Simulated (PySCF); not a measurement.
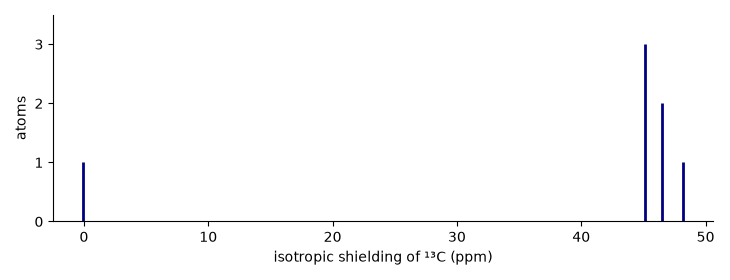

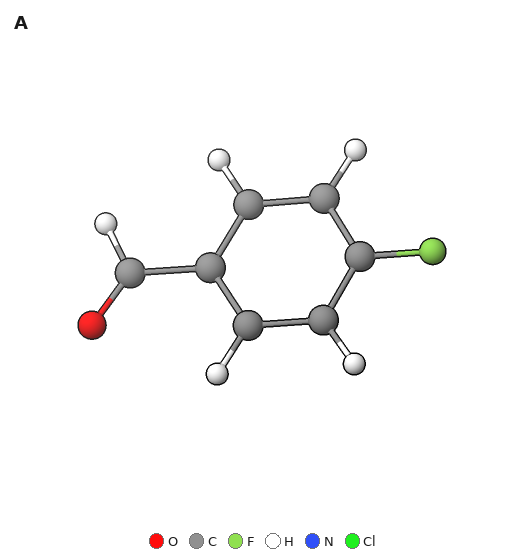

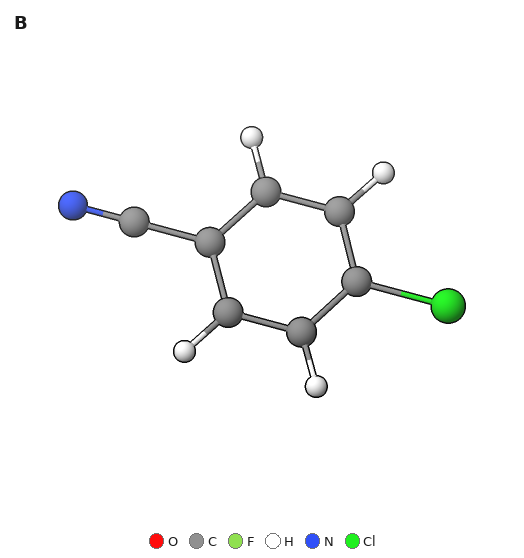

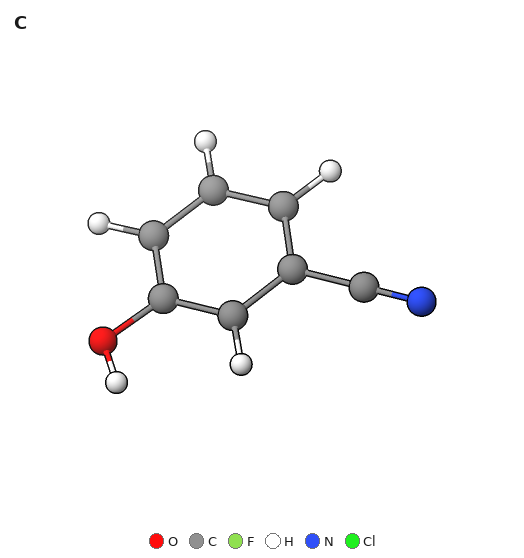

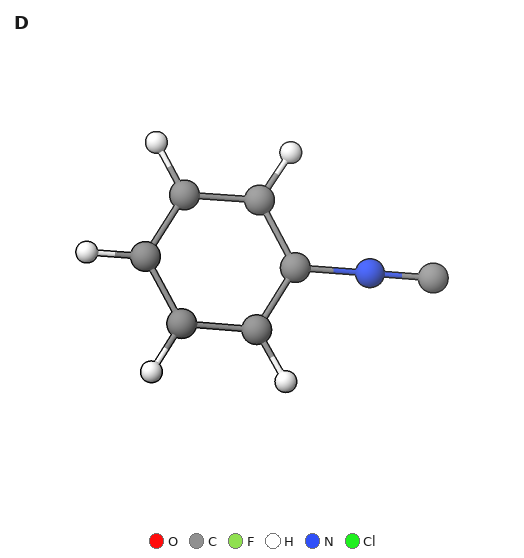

The sticks are computed shieldings of one of the molecules, for one fixed geometry (PBE0-D3(BJ)/def2-TZVP) with near-equal lines merged to their mean. Low shielding means a high chemical shift. Method: GIAO ωB97X-D/pcSseg-2 NMR shielding, non-relativistic, IEF-PCM chloroform (PySCF 2.14.0).

Match the spectrum to a structure.

D, `[C-]#[N+]c1ccccc1`. Its 7 C atoms give lines at −0.1, 45.1 (3 atoms), 46.5 (2 atoms), 48.2 ppm.

Time and hardware: 4 timed runs behind this (wB97X-D/pcSseg-2 NMR shielding; inputs of 13 to 14 atoms) took 39 to 64 s of wall time each, on 2 threads of various Intel Xeon processors. The hosts were shared with other jobs, which can slow a run.
